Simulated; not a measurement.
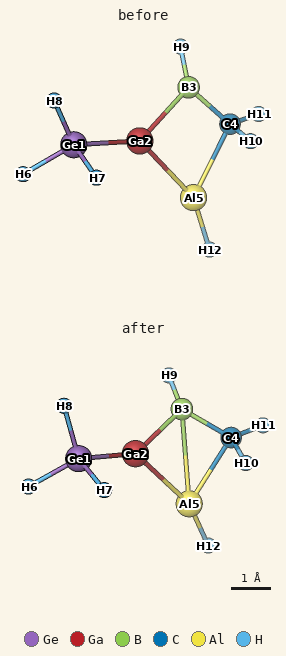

The structure of CH₇AlBGaGe before (top) and after (bottom) a relaxation, at one scale.

A ball-and-stick model, seen from a free direction.

The start comes from GFN2-xTB.

Computed with RKS PBE0-D4/def2-TZVP.

The input:
```yaml
crystal:
  periodic: [false, false, false]
  atoms:
    - {symbol: Ge, position_ang: [-3.040930, -0.146860, -0.067080]}
    - {symbol: Ga, position_ang: [-0.477400, 0.108180, 0.147660]}
    - {symbol: B, position_ang: [1.347840, -0.701450, 1.188510]}
    - {symbol: C, position_ang: [2.410120, -0.299950, 0.196760]}
    - {symbol: Al, position_ang: [1.537670, 1.357900, -0.829390]}
    - {symbol: H, position_ang: [-3.975550, 1.060400, 0.049660]}
    - {symbol: H, position_ang: [-3.374230, -0.501610, -1.526450]}
    - {symbol: H, position_ang: [-3.945000, -1.185160, 0.598280]}
    - {symbol: H, position_ang: [1.533170, -1.054190, 2.289900]}
    - {symbol: H, position_ang: [2.220360, -0.757590, -0.805470]}
    - {symbol: H, position_ang: [3.472720, -0.390460, 0.409060]}
    - {symbol: H, position_ang: [2.291230, 2.510790, -1.651430]}
basis:
  gaussian: {orbitals: def2-TZVP}
hamiltonian: {xc: pbe0, dispersion: d4}
relax: {f_tol: 0.005, max_steps: 150}
```

Run as
```bash
dft run in.yaml --threads 2 --pin off --events-out ev --progress --plain --max-ram 22528MiB --backend cuda --devices 0, --max-vram 18GiB
```

Describe what moved and what it gained.

Answer. H9 moves most after the best rigid fit: 0.58 Å. Largest moves by element: H 0.58 Å, B 0.29 Å, C 0.26 Å, Al 0.21 Å, Ge 0.14 Å, Ga 0.13 Å. Among the contacts that change: B3–Al5 2.889 → 2.491 Å, Ge1–Ga2 2.585 → 2.428 Å, Ga2–B3 2.252 → 2.106 Å, C4–Al5 2.136 → 2.042 Å. Among the angles between lasting bonds that change: B3–C4–Al5 103.6° → 88.2°, Ga2–Ge1–H8 128.1° → 113.7°, Ga2–Ge1–H6 121.4° → 109.8°. Among other motions, torsion angles change about Ga2–Al5 by about 20°, Ga2–B3 by about 20°. Over 11 accepted moves (12 points after the start) the energy falls by 61.9 kJ/mol. Largest force component: 1.1 eV/Å at the start, 0.0031 eV/Å at the end. The line search rejected the trial step at point 5 of the run, counted from 0.

Cost: the PBE0-D4/def2-TZVP relaxation behind this (12 atoms in its input) took 21 s on one NVIDIA H100 GPU, with 2 threads of AMD EPYC 7R13. The host and GPU were shared, and the program was a development build.
